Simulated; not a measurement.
## linear Pt chain: how converged is the conductance?

Aim: which of lead length, box width, cutoff and smearing moves the conductance, and what does each cost?

Method: DFT PBE, plane waves, PAW; relaxation of a chain's period, in the first sound run; inputs show where later runs differ.

## 1. The starting structure

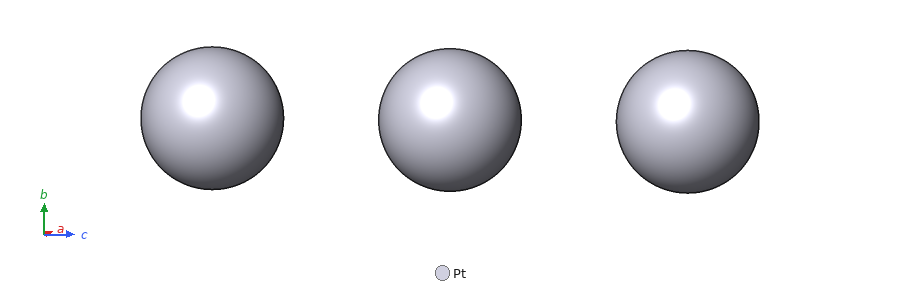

The starting structure, seen from the side, with the c axis across the page (platinum light grey). 1×1×2 cells are drawn. Some periodic images of atoms are drawn too.

The cell holds 1 atom: 1 Pt. Cell: a = 7.500 Å, b = 7.500 Å, c = 2.530 Å, α = 90.0°, β = 90.0°, γ = 90.0°. Vacuum lies along a and b. The structure's axis is c.

Structure file:

```cif
data_structure
_symmetry_space_group_name_H-M 'P 1'
_symmetry_Int_Tables_number 1
_cell_length_a 7.5000
_cell_length_b 7.5000
_cell_length_c 2.5296
_cell_angle_alpha 90.000
_cell_angle_beta 90.000
_cell_angle_gamma 90.000
_cell_volume 142.29
loop_
_atom_site_label
_atom_site_type_symbol
_atom_site_fract_x
_atom_site_fract_y
_atom_site_fract_z
_atom_site_occupancy
Pt1 Pt 0.50000 0.50000 0.00000 1
```

## 2. Relaxation of atoms and period

Band widths follow the bond lengths, so the chain is relaxed first. The atoms and the third cell vector are free; the box across stays fixed as vacuum. Moments are seeded so that a magnetic state can form if it lies lower. A Fermi-Dirac smearing is set since the result may be a metal. The pressure printed is a third of the stress's trace over the whole box, vacuum included; only the stress along the axis is relaxed.

The input, input.yaml:

```yaml
crystal:
  lattice:
    - [7.5, 0.0, 0.0]
    - [0.0, 7.5, 0.0]
    - [0.0, 0.0, 2.5296]
  atoms:
    - { symbol: Pt, position: [0.5, 0.5, 0.0], spin: 0.6 }
magnetization:
  spin_polarized: true
kpoints:
  mp_grid: { grid: [1, 1, 32] }
scf:
  occupations: { method: fermi_dirac, width: 0.05 }
hamiltonian:
  xc: pbe
relax:
  cell: { fix: [a, b, alpha, beta, gamma] }
  max_steps: 60
```

The run is started by

```sh
dft run input.yaml --threads 4 --pin off --max-ram 8192MiB --backend cpu --events-out ev --progress --plain --runs-dir out
```

Numbers of over 12 decimals in the logs are rounded to 6 here.

The log of the run:

```text
Engine: dft, aarch64-unknown-linux-gnu
Pseudopotentials: kind: paw
Pseudopotential: Pt, paw, valence charge 18, recommended cutoff 420 eV (normal), Pt.paw
Functional definition: PBE
  parameter kappa = 0.804
  parameter beta = 0.066725
  exchange = pbe_x(kappa = kappa, mu = beta*pi^2/3)
  correlation = pbe_c(beta = beta)
Crystal: 1 atoms, lattice volume = 142.290 Å³
Basis set: ecut = 420 eV, 2777 PW (Γ), exchange–correlation on 108×108×36 points (8 copies of the dense FFT grid, shifted against one another)
Bands: 14, of which v1, the nominal top of the filled ones, is band 9 counted from 1 (8 counted from 0)
Symmetry: 16 space group operations
Space group: P4/mmm (ITA 123), of the structure as read, at distance tolerance 5.2e-5 Å
Magnetic group: BNS 123.339 (UNI 999), of the structure as read, at distance tolerance 5.2e-5 Å
k-points: 17 of 32
Non-local potential: Pt, projectors of the file, l = 0: 3, l = 1: 2, l = 2: 2, l = 3: 1
PAW form: soft (Blöchl's): semilocal exchange-correlation on the pseudo side does not see the compensation charge
PAW one-centre angular grid: Pt, 590 points (default); XC on 64 Gauss nodes
Initial density: superposition of atomic densities (neutral atoms: chi_scale 0, normalization atom)
Starting moments: Σ|m| = 0.6 μB on 1 of 1 site
Initial wavefunctions: pseudopotential atomic-orbital guess
Functional: x = pbe(κ = 0.804, μ = 0.219515), c = pbe(β = 0.066725)
iter 1 solved again at ethr=2.84e-3 eV; its pass at ethr=3.10e-3 eV (dr2=5.10e-1 eV) is discarded
SCF iter   1: F=—  HF=-12520.005916 eV  |F-HF|=—  |Δ(HF+E_count)|=         —  Δρ=1.17e-2 (↑1.13e-2 ↓1.17e-2)  dr2=5.11e-1  dr2_m=6.74e-3  M=0.564 μB ∫|m|=0.564 μB  β_m=0.30  ethr=2.84e-3  ⟨swp⟩=1.0  Hψ=3062  notcnv=0
Mixer restart at iter 1: flushing history
preconditioner: auto → LDOS  [metal: Δε(μ)=0.104 eV  Ē_g=7.377 eV  σ=0.050 eV  W_gap=0.46  n_scr=20 (ndim 8)  ℏωp=9.8 eV  f_vac=0.709  D(μ)=3.51/eV (n_scr^D=20)]
spin=Collinear: LDOS preconditioning applied to the charge; magnetization (m = ρ↑ − ρ↓) channel mixes plain (no charge-response kernel on spin).
SCF iter   2: F=—  HF=-12520.052017 eV  |F-HF|=—  |Δ(HF+E_count)|=   4.61e-2  Δρ=7.44e-3 (↑6.92e-3 ↓7.44e-3)  dr2=1.62e-1  dr2_m=4.71e-3  M=0.541 μB ∫|m|=0.542 μB  β_m=0.50  ethr=2.84e-3  ⟨swp⟩=2.1  Hψ=628  notcnv=0
SCF iter   3: F=—  HF=-12520.189926 eV  |F-HF|=—  |Δ(HF+E_count)|=         —  Δρ=5.05e-3 (↑4.55e-3 ↓5.05e-3)  dr2=8.17e-3  dr2_m=2.39e-2  M=0.285 μB ∫|m|=0.285 μB  β_m=0.50  ethr=9.01e-4  ⟨swp⟩=2.2  Hψ=970  notcnv=0
Mixer restart at iter 3: flushing history
SCF iter   4: F=—  HF=-12520.203514 eV  |F-HF|=—  |Δ(HF+E_count)|=   1.36e-2  Δρ=3.54e-3 (↑3.54e-3 ↓3.32e-3)  dr2=2.19e-3  dr2_m=1.35e-2  M=0.219 μB ∫|m|=0.219 μB  β_m=0.70  ethr=4.54e-5  ⟨swp⟩=2.8  Hψ=936  notcnv=0  defer=7
SCF iter   5: F=—  HF=-12520.213314 eV  |F-HF|=—  |Δ(HF+E_count)|=   9.80e-3  Δρ=1.09e-3 (↑6.78e-4 ↓1.09e-3)  dr2=6.82e-4  dr2_m=8.23e-4  M=0.088 μB ∫|m|=0.088 μB  β_m=0.75  ethr=1.22e-5  ⟨swp⟩=2.0  Hψ=943  notcnv=0  defer=8
SCF iter   6: F=—  HF=-12520.213350 eV  |F-HF|=—  |Δ(HF+E_count)|=   3.67e-5  Δρ=5.56e-4 (↑3.57e-4 ↓5.56e-4)  dr2=3.39e-5  dr2_m=2.53e-4  M=0.048 μB ∫|m|=0.048 μB  β_m=0.88  ethr=3.79e-6  ⟨swp⟩=2.1  Hψ=830  notcnv=0  defer=10
SCF iter   7: F=—  HF=-12520.213654 eV  |F-HF|=—  |Δ(HF+E_count)|=   3.04e-4  Δρ=1.55e-4 (↑1.05e-4 ↓1.55e-4)  dr2=1.95e-5  dr2_m=1.59e-5  M=0.012 μB ∫|m|=0.012 μB  β_m=0.87  ethr=1.89e-7  ⟨swp⟩=2.0  Hψ=865  notcnv=0  defer=10
SCF iter   8: F=—  HF=-12520.213621 eV  |F-HF|=—  |Δ(HF+E_count)|=   3.32e-5  Δρ=3.61e-5 (↑2.57e-5 ↓3.61e-5)  dr2=1.06e-6  dr2_m=8.58e-7  M=0.003 μB ∫|m|=0.003 μB  β_m=0.94  ethr=1.08e-7  ⟨swp⟩=2.0  Hψ=695  notcnv=0  defer=10
SCF iter   9: F=—  HF=-12520.213625 eV  |F-HF|=—  |Δ(HF+E_count)|=   4.54e-6  Δρ=1.50e-5 (↑7.51e-6 ↓1.50e-5)  dr2=1.43e-7  dr2_m=9.75e-8  M=0.001 μB ∫|m|=0.001 μB  β_m=0.91  ethr=5.86e-9  ⟨swp⟩=2.0  Hψ=752  notcnv=0  defer=10
SCF iter  10: F=—  HF=-12520.213626 eV  |F-HF|=—  |Δ(HF+E_count)|=   1.77e-7  Δρ=3.03e-6 (↑3.03e-6 ↓2.19e-6)  dr2=3.77e-9  dr2_m=6.88e-9  M=0.000 μB ∫|m|=0.000 μB  β_m=0.96  ethr=7.96e-10  ⟨swp⟩=2.1  Hψ=748  notcnv=0  defer=10
SCF iter  11: F=—  HF=-12520.213626 eV  |F-HF|=—  |Δ(HF+E_count)|=   1.20e-8  Δρ=3.99e-7 (↑3.99e-7 ↓3.68e-7)  dr2=2.04e-10  dr2_m=1.71e-10  M=0.000 μB ∫|m|=0.000 μB  β_m=0.98  ethr=2.10e-11  ⟨swp⟩=2.0  Hψ=788  notcnv=0  defer=10
SCF iter  12: F=-12520.213626 eV  HF=-12520.213626 eV  |F-HF|=1.82e-12  |Δ(HF+E_count)|=  2.20e-10  Δρ=9.66e-8 (↑5.91e-8 ↓9.66e-8)  dr2=7.44e-12  dr2_m=4.02e-12  M=-0.000 μB ∫|m|=0.000 μB  ethr=1.13e-12  ⟨swp⟩=1.0  Hψ=1378  notcnv=0
WARN: the starting moments were not kept: the SCF closed with an absolute magnetisation of 2.9e-6 μB, where they sum to 0.6 μB in size (1 site). That is at most 0.1 of that sum. Measured as dr2_m measures the in/out step, that magnetisation stands 3.3e-12 eV from none, at or under the dr2_threshold of 1.0e-7 eV: it is no larger than a step whose dr2_m would equal this threshold. The system may hold no moment; this SC [...]
SCF 1 converged in 12 iterations: F = -12520.213626 eV  dr2 = 7.44e-12
  greatest PAW one-centre occupation: 1.000 electrons in one spin orbital (limit 2), on the Pt atom at site 0 (counted from 0), in its partial waves of l = 0
relax step   1: F+E_penalty+E_count = -12520.21362560 eV  Δ(F+E_penalty+E_count) = +0.000e0 eV  max|allowed force component| = 0.000e0 eV/Å  Δτ_max = 0.0000 Å  P = -1.938 GPa  Ω = 142.290 Å³  fix = [a, b, alpha, beta, gamma]  reactions: a -0.103, b -0.103 GPa  (12 SCF iters, dr2 threshold 1.00e-7 eV, accepted)
Crystal: 1 atoms, lattice volume = 135.353 Å³
Basis set: ecut = 420 eV, 2625 PW (Γ), exchange–correlation on 108×108×36 points (8 copies of the dense FFT grid, shifted against one another)
Initial density: handed on by an earlier stage of this run
Starting moments: Σ|m| = 0.6 μB on 1 of 1 site; this step starts from the density that it was given
Initial wavefunctions: those handed on with the density
iter 1 solved again at ethr=2.70e-5 eV; its pass at ethr=3.10e-3 eV (dr2=4.86e-3 eV) is discarded
SCF iter   1: F=—  HF=-12520.399094 eV  |F-HF|=—  |Δ(HF+E_count)|=         —  Δρ=1.53e-3 (↑1.53e-3 ↓1.12e-3)  dr2=4.72e-3  dr2_m=1.10e-4  M=0.021 μB ∫|m|=0.021 μB  β_m=0.65  ethr=2.70e-5  ⟨swp⟩=1.6  Hψ=3393  notcnv=0
preconditioner: auto → LDOS  [metal: Δε(μ)=0.053 eV  Ē_g=7.984 eV  σ=0.050 eV  W_gap=0.24  n_scr=8 (ndim 8)  ℏωp=10.1 eV  f_vac=0.710  D(μ)=1.68/eV (n_scr^D=8)]
[...]
iter 6 did not close the SCF: its close was put off for a magnetic moment that had not settled (scf_convergence_deferred on its scf_iter line)
SCF iter   6: F=-12520.409228 eV  HF=-12520.409228 eV  |F-HF|=6.71e-9  |Δ(HF+E_count)|=   4.08e-8  Δρ=1.72e-6 (↑1.72e-6 ↓1.29e-6)  dr2=1.00e-9  dr2_m=2.29e-9  M=0.000 μB ∫|m|=0.000 μB  β_m=0.90  ethr=5.56e-10  ⟨swp⟩=2.1  Hψ=1579  notcnv=0
iter 7 did not close the SCF: its close was put off for a magnetic moment that had not settled (scf_convergence_deferred on its scf_iter line)
SCF iter   7: F=-12520.409228 eV  HF=-12520.409228 eV  |F-HF|=3.46e-11  |Δ(HF+E_count)|=   8.11e-9  Δρ=1.98e-7 (↑1.68e-7 ↓1.98e-7)  dr2=2.00e-11  dr2_m=2.86e-11  M=0.000 μB ∫|m|=0.000 μB  β_m=0.95  ethr=5.58e-12  ⟨swp⟩=1.0  Hψ=1411  notcnv=0
SCF iter   8: F=-12520.409228 eV  HF=-12520.409228 eV  |F-HF|=5.46e-12  |Δ(HF+E_count)|=  4.73e-11  Δρ=3.96e-8 (↑3.96e-8 ↓1.89e-8)  dr2=1.30e-12  dr2_m=6.59e-13  M=0.000 μB ∫|m|=0.000 μB  ethr=1.00e-12  ⟨swp⟩=1.0  Hψ=1108  notcnv=0
the starting moments were not kept: the SCF closed with an absolute magnetisation of 1.3e-6 μB, where they sum to 0.6 μB in size (1 site). That is at most 0.1 of that sum. Measured as dr2_m measures the in/out step, that magnetisation stands 7.5e-13 eV from none, at or under the dr2_threshold of 1.0e-7 eV: it is no larger than a step whose dr2_m would equal this threshold.
SCF 3 converged in 8 iterations: F = -12520.409228 eV  dr2 = 1.30e-12
relax step   3: F+E_penalty+E_count = -12520.40922775 eV  Δ(F+E_penalty+E_count) = -1.225e-2 eV  max|allowed force component| = 0.000e0 eV/Å  Δτ_max = 0.0000 Å  P = +0.614 GPa  Ω = 130.138 Å³  energy of the carried Pulay correction = +1.420e-3 eV  fix = [a, b, alpha, beta, gamma]  reactions: a -0.103, b -0.103 GPa  (8 SCF iters, dr2 threshold 1.00e-7 eV, accepted)
[...]
relax step   4: F+E_penalty+E_count = -12520.42194182 eV  Δ(F+E_penalty+E_count) = -1.271e-2 eV  max|allowed force component| = 0.000e0 eV/Å  Δτ_max = 0.0000 Å  P = -0.081 GPa  Ω = 132.273 Å³  energy of the carried Pulay correction = +1.169e-3 eV  fix = [a, b, alpha, beta, gamma]  reactions: a -0.104, b -0.104 GPa  (7 SCF iters, dr2 threshold 1.00e-7 eV, accepted)
Basis set: ecut = 420 eV, 2583 PW (Γ), exchange–correlation on 108×108×32 points (8 copies of the dense FFT grid, shifted against one another)
Initial wavefunctions: pseudopotential atomic-orbital guess (no wavefunctions were taken with the density)
iter 1 solved again at ethr=3.65e-7 eV; its pass at ethr=3.10e-3 eV (dr2=6.57e-5 eV) is discarded
SCF iter   1: F=—  HF=-12520.420653 eV  |F-HF|=—  |Δ(HF+E_count)|=         —  Δρ=7.94e-5 (↑7.94e-5 ↓7.94e-5)  dr2=6.37e-6  dr2_m=1.66e-11  M=-0.000 μB ∫|m|=0.000 μB  β_m=0.65  ethr=3.65e-7  ⟨swp⟩=3.2  Hψ=3826  notcnv=0
preconditioner: auto → LDOS  [metal: Δε(μ)=0.084 eV  Ē_g=8.251 eV  σ=0.050 eV  W_gap=0.37  n_scr=8 (ndim 8)  ℏωp=10.2 eV  f_vac=0.711  D(μ)=1.55/eV (n_scr^D=8)]
spin=Collinear: LDOS preconditioning applied to the charge; magnetization (m = ρ↑ − ρ↓) channel mixes plain (no charge-response kernel on spin).
SCF iter   2: F=—  HF=-12520.420658 eV  |F-HF|=—  |Δ(HF+E_count)|=   5.02e-6  Δρ=2.55e-5 (↑2.55e-5 ↓2.55e-5)  dr2=4.89e-7  dr2_m=3.78e-12  M=-0.000 μB ∫|m|=0.000 μB  β_m=0.57  ethr=3.54e-8  ⟨swp⟩=2.2  Hψ=775  notcnv=0
SCF iter   3: F=—  HF=-12520.420659 eV  |F-HF|=—  |Δ(HF+E_count)|=   6.06e-7  Δρ=6.44e-6 (↑6.44e-6 ↓6.43e-6)  dr2=4.00e-8  dr2_m=8.86e-13  M=-0.000 μB ∫|m|=0.000 μB  β_m=0.73  ethr=2.72e-9  ⟨swp⟩=2.3  Hψ=690  notcnv=0
SCF iter   4: F=—  HF=-12520.420659 eV  |F-HF|=—  |Δ(HF+E_count)|=   1.24e-7  Δρ=9.43e-7 (↑9.42e-7 ↓9.43e-7)  dr2=2.40e-9  dr2_m=1.07e-13  M=-0.000 μB ∫|m|=0.000 μB  β_m=0.69  ethr=2.22e-10  ⟨swp⟩=2.1  Hψ=660  notcnv=0
SCF iter   5: F=—  HF=-12520.420659 eV  |F-HF|=—  |Δ(HF+E_count)|=   5.64e-9  Δρ=2.45e-7 (↑2.38e-7 ↓2.45e-7)  dr2=1.65e-10  dr2_m=3.50e-14  M=-0.000 μB ∫|m|=0.000 μB  β_m=0.67  ethr=1.33e-11  ⟨swp⟩=2.6  Hψ=794  notcnv=0
SCF iter   6: F=—  HF=-12520.420659 eV  |F-HF|=—  |Δ(HF+E_count)|=   4.86e-8  Δρ=3.34e-8 (↑3.20e-8 ↓3.34e-8)  dr2=1.19e-12  dr2_m=6.02e-15  M=-0.000 μB ∫|m|=0.000 μB  β_m=0.72  ethr=1.00e-12  ⟨swp⟩=2.3  Hψ=752  notcnv=0
SCF iter   7: F=-12520.420659 eV  HF=-12520.420659 eV  |F-HF|=1.82e-12  |Δ(HF+E_count)|=  1.82e-12  Δρ=7.46e-9 (↑7.46e-9 ↓6.78e-9)  dr2=1.30e-13  dr2_m=5.31e-16  M=-0.000 μB ∫|m|=0.000 μB  ethr=1.00e-12  ⟨swp⟩=3.8  Hψ=1808  notcnv=0
the starting moments were not kept: the SCF closed with an absolute magnetisation of 3.7e-8 μB, where they sum to 0.6 μB in size (1 site). That is at most 0.1 of that sum. Measured as dr2_m measures the in/out step, that magnetisation stands 6.4e-16 eV from none, at or under the dr2_threshold of 1.0e-11 eV: it is no larger than a step whose dr2_m would equal this threshold.
SCF 5 converged in 7 iterations: F = -12520.420659 eV  dr2 = 1.30e-13
relax step   5: F+E_penalty+E_count = -12520.42065865 eV  Δ(F+E_penalty+E_count) = +1.283e-3 eV  max|allowed force component| = 0.000e0 eV/Å  Δτ_max = 0.0000 Å  P = -0.081 GPa  Ω = 132.273 Å³  fix = [a, b, alpha, beta, gamma]  reactions: a -0.102, b -0.102 GPa  stress off target by 3.75e-2 GPa on what of the cell is left free  SCF on the basis re-selected at this cell (its energy is not comparable with the rows above)  (7 SCF iters)
basis re-selected at this cell: Δ(F+E_penalty+E_count) = +1.283e-3 eV, ΔP = +0.001 GPa vs the last step (what re-selecting the basis moved, of the pressure what is left beyond the Pulay correction that the steps carried, after the strain that the cell walked since its last selection, with what the two solves' SCF thresholds leave and, on support functions, any second-order correction that the steps lacked; it is no measure of the basis error at this ecutwfc). The dense FFT grid was sized anew with the basis: this SCF ran on 54×54×16 points, the steps before it on 54×54×18, so part of this shift can come from that change (see relax.cell in the input reference). [rest of the remark cut]
SCF converged after 7 iterations
Magnetization: -0.0000 μB (9.0000 up, 9.0000 down)
Absolute magnetization: 0.0000 μB (∫|ρ↑−ρ↓|, with the PAW one-centre terms)
Spin contamination: 0.0000 ħ² per cell (⟨S²⟩ above its minimum at these occupations)
Per-site moments (μB) at R_I (Å): [(-2.701743260062344e-8, 0.970000)]
Free energy (F): -12520.420659 eV
Harris-Foulkes:  -12520.420659 eV  (|F-HF|=1.82e-12)
Internal energy: -12520.408357 eV  (E = F + TS)
E sigma→0 (E₀):  -12520.414508 eV
Entropy (-TS):   -0.012301 eV (-12.301 meV/atom)
Fermi energy:    -2.799117 eV
--- Per-component energies (eV) ---
  E_band       = -575.901414
  E_kinetic    = 636.562105
  E_local      = -5406.788342  (includes V_loc(G=0)·N_el)
  E_nonlocal   = 201.842073
  E_hartree    = 2291.274949
  E_xc         = -259.005856
  E_vxc        = -298.766165  (∫ρ·V_xc dr)
  E_paw        = -9455.307257  (= ΣΔE_a)
  E_vpaw       = -291.301165  (= ΣTr[D̂ρ^β])
  E_aug_tail   = 0.000199  (compensation charges beyond the density's cutoff)
  E_ewald      = -528.986228
  E_smearing   = -0.012301  (= −TS)
  E_closure    = 0.000000  (closes the sum)
  Σ components = -12520.420659   (vs F -12520.420659, Δ=0.00e0)
--- Forces (eV/Å), atoms counted from 1 ---
  atom   1  Pt     0.00000000     0.00000000     0.00000000
  max |Σ_I F_I| component: 2.02e-28 eV/Å
--- Stress (GPa, compression-positive) ---
       -0.102381       0.000000       0.000000
        0.000000      -0.102381       0.000000
        0.000000       0.000000      -0.037548
  P = ⅓ Tr σ = -0.0808 GPa (-0.808 kbar)
--- Relaxed structure (4 steps of the walk, 4 accepted, 1 SCFs on fresh bases) ---
  F+E_penalty+E_count = -12520.42065865 eV   max|allowed force component| = 0.000e0 eV/Å   (the final SCF, on the basis selected at the relaxed cell)
  cell:  # Å, volume = 132.2728 Å³
    - [7.5, 0.0, 0.0]
    - [0.0, 7.5, 0.0]
    - [0.0, 0.0, 2.351516]
  atoms:
    - { symbol: Pt, position: [0.5, 0.5, 0.0] }
```

Run time: 7.6 s. Hardware: 4 threads of Arm Neoverse V1, shared host; peak memory 0.41 GiB; 26 s of CPU time.

Relaxation path:

```csv
step,energy less that of the first step (eV),largest force component (eV/Å),pressure (GPa),volume (Å³)
1,0.0000,0.0000,-1.94,142.29
2,-0.1833,0.0000,-0.87,135.35
3,-0.1956,0.0000,0.61,130.14
4,-0.2083,0.0000,-0.08,132.27
5*,-0.2070,0.0000,-0.08,132.27
```

Relaxation steps marked * repeat the geometry before them on a plane-wave basis chosen anew for their cell, so energy and pressure can jump there.

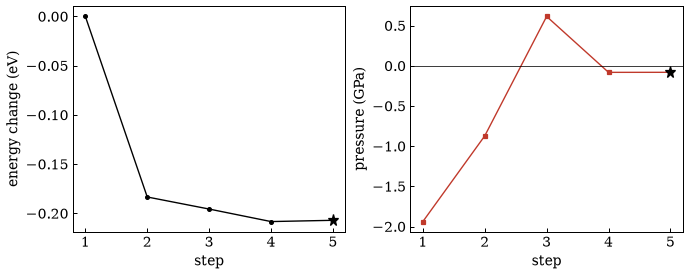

Energy and pressure along the relaxation. Stars mark steps on a basis chosen anew.

| cell as run | before | after | change |
| --- | --- | --- | --- |
| c (Å) | 2.530 | 2.352 | -7.0 % |

The relaxed structure:

```xyz
1
Lattice="7.5000 0.0000 0.0000 0.0000 7.5000 0.0000 0.0000 0.0000 2.3515" Properties=species:S:1:pos:R:3
Pt    3.7500    3.7500    0.0000
```

This step gave:

* energy at zero smearing: -12520.4145 eV
* cell length along the wire: 2.352 Å

The cell's length comes to 2.352 Å with no moment.

[end of part 1 of 4]

[Logs are printed without paths, hosts, clocks, repeated set-up lines and the standing remarks that a program may print on its own settings, such as how far it seeks lower states.]

[Hosts, paths, dates, database ids (printed as entryN), source tags and the programs' standing remarks are cut or masked in the printed files.]
